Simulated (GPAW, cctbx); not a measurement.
# SiO₂: does the functional change the density? PBE, LDA, RPBE and r²SCAN

SiO₂ in the tetragonal space group P4₂/mnm, a = 4.248 Å and c = 2.707 Å. The same cell was run with PBE, LDA, RPBE and r²SCAN in GPAW, and the bars show how far three structure factors of the conventional cell lie from those by PBE. The cell and the atoms were relaxed with PBE first. Core electrons are frozen as in free atoms, for r²SCAN as in those by PBE.

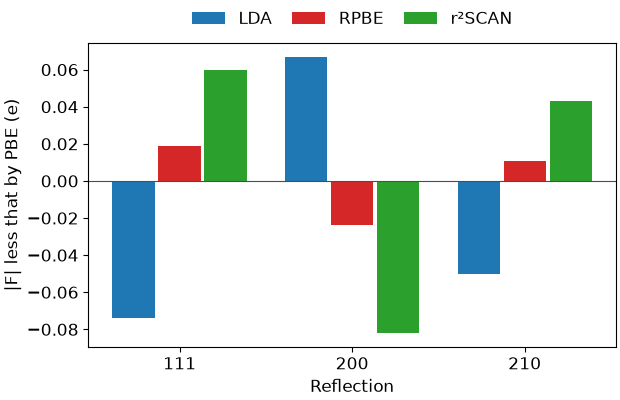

| functional | F(111) (e) | F(200) (e) | F(210) (e) |
| --- | --- | --- | --- |
| PBE | 17.816 | 2.286 | 11.895 |
| LDA | 17.742 | 2.353 | 11.845 |
| RPBE | 17.835 | 2.262 | 11.906 |
| r²SCAN | 17.876 | 2.204 | 11.938 |

The largest difference is −0.082 e, by r²SCAN on 200. For comparison, bonding itself changes |F| of 200 by −0.743 e with PBE, so the choice of functional is a small correction to it.

Values given without a source come from calculations.

Measured cost of the runs behind these results (SiO2):

| program | run | level | atoms | k-mesh | cutoff | hardware | runs | wall time |
| --- | --- | --- | --- | --- | --- | --- | --- | --- |
| GPAW | SCF and density | PBE | 6 | 7×5×5 | 550 eV | 8 MPI ranks of Arm Neoverse N1, shared host | 1 | 13 s |
| cctbx | structure factors | – | – | – | – | 1 thread of Arm Neoverse N1, shared host | 4 | 0.52 to 1.4 s each |
| GPAW | SCF and density | LDA | 6 | 7×5×5 | 550 eV | 8 MPI ranks of Arm Neoverse N1, shared host | 1 | 16 s |
| GPAW | SCF and density | RPBE | 6 | 7×5×5 | 550 eV | 8 MPI ranks of Arm Neoverse N1, overloaded host | 1 | 55 s |
| GPAW | SCF and density | r2SCAN | 6 | 7×5×5 | 550 eV | 8 MPI ranks of Arm Neoverse N1, shared host | 1 | 2.7 min |

Each time is that of one step. Some steps read the files of earlier runs, which need not all be listed here.
